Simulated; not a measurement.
# C$_{2}$HF$_{3}$Si (SMILES C#C[Si](F)(F)F): what the fields show

Input

```
crystal:
  periodic: [false, false, false]
  atoms:
    - {symbol: C, position_ang: [0.739276, -1.721827, 0.687317]}
    - {symbol: C, position_ang: [0.292628, -0.675058, 0.263084]}
    - {symbol: F, position_ang: [-1.759837, 0.642492, -1.112160]}
    - {symbol: F, position_ang: [0.639139, 1.548053, -1.403575]}
    - {symbol: F, position_ang: [-0.616681, 1.913605, 0.821133]}
    - {symbol: Si, position_ang: [-0.368558, 0.874552, -0.364908]}
    - {symbol: H, position_ang: [1.135233, -2.649818, 1.063410]}
basis:
  gaussian: {orbitals: def2-TZVPD}
hamiltonian: {xc: pbe0}
output: {forces: true, orbitals: {seedname: orbitals}}
```

Launched as:

```sh
dft run input.yaml --threads 2 --pin off --max-ram 5220MiB --events-out events.jsonl --progress --plain --runs-dir runs
```

Geometry: PBE0-D4/def2-SVP.

Method: isolated molecule in a Gaussian basis; Kohn-Sham density functional theory, functional PBE0.

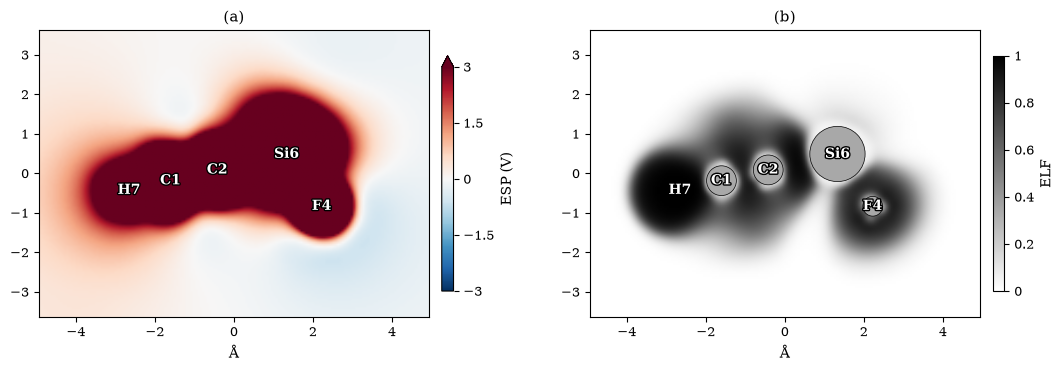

Figure 1. (a) electrostatic potential; (b) electron localisation function on the plane of atoms C2, Si6 and F4. Grey discs cover the atomic cores in the ELF map.

**What do the fields say about this system?**

Atoms in the plane: C, F, Si and H. C–C (1.21 Å): the ELF peaks at about 0.85 between the atoms: a multiple bond. Si–F (1.60 Å): the ELF peaks at about 0.85 in the valence shell of F, 0.6 Å from its nucleus, and is about 0.55 at the midpoint. C–Si (1.80 Å): the ELF peaks at about 0.95 between the atoms (a shared electron pair). C–H (1.08 Å): the ELF climbs to about 1 towards the hydrogen, as it does in any bond to H: an ordinary covalent bond to hydrogen. The ELF also peaks beside F4, away from the bonds: lone-pair regions. In this plane, outside the dense part of the molecule, the potential is most negative (−0.6 V) near F4.

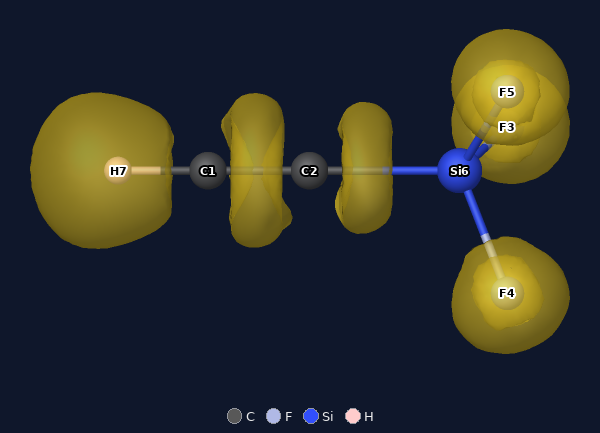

Figure 2. Isosurface of the ELF at 0.8 (yellow), seen from one side. Only the valence region is drawn (cores and ρ < 0.01 e/Å³ removed).

**Where are the electrons localised?**

The surface consists of one region between bonded C–C atoms (shared pairs), one region between bonded C–Si atoms (shared pairs), one region around a hydrogen nucleus and three regions wrapped around F (its lone pairs, merged into a ring or cap).

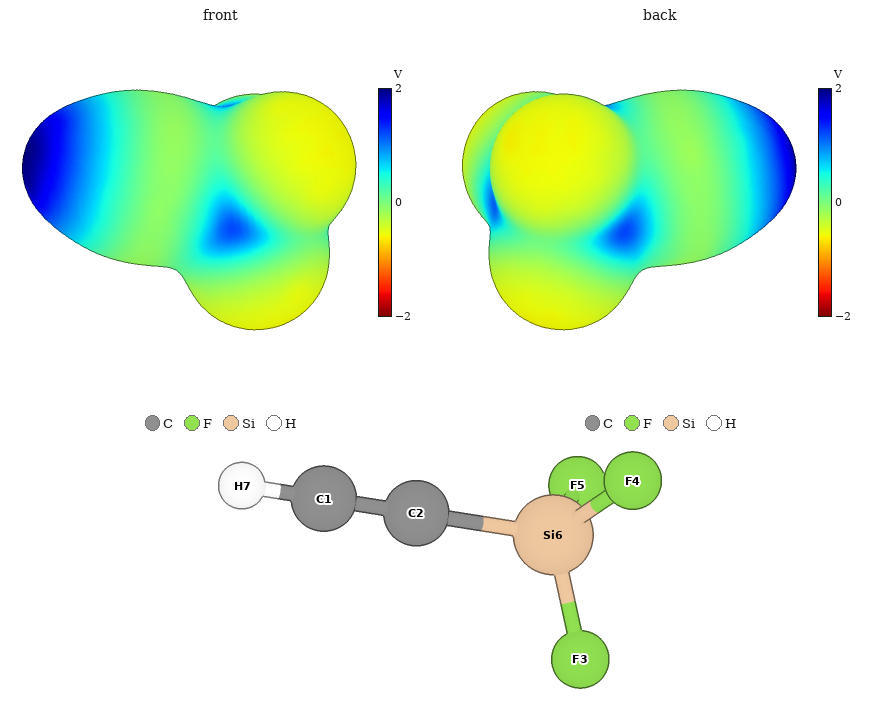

Figure 3. The electrostatic potential painted on the density surface at 0.001 e/bohr³, seen from the front and from behind; the colour scale runs from red (negative) to blue (positive). The bare structure is drawn below in the same view.

**Describe the electrostatic potential map.**

The most negative region (about −0.6 V) lies over F3, F4 and F5, the most positive (about +1.9 V) over H7.

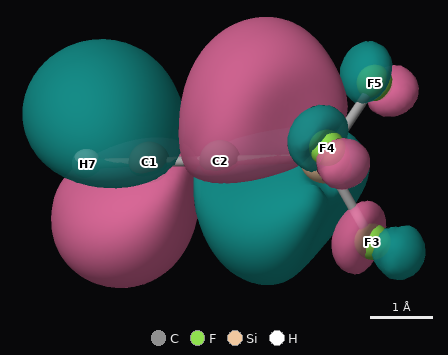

Figure 4. The LUMO at ±0.06 Å⁻³ᐟ² (teal and pink are the two phases), seen at a tilt.

**Where does this orbital lie, and at what energy?**

By Hirshfeld shares it lies mainly on C1 (about 35 %), C2 (about 30 %), Si6 (about 20 %) and H7 (about 5 %); π-antibonding (π*) across C1–C2. It is one of a degenerate set, so its orientation is arbitrary. Its energy is −1.05 eV.

The run behind this (7 atoms in its input) needed 9.3 s on 2 threads of Arm Neoverse V1. The host was shared with other jobs. The program was a development build.
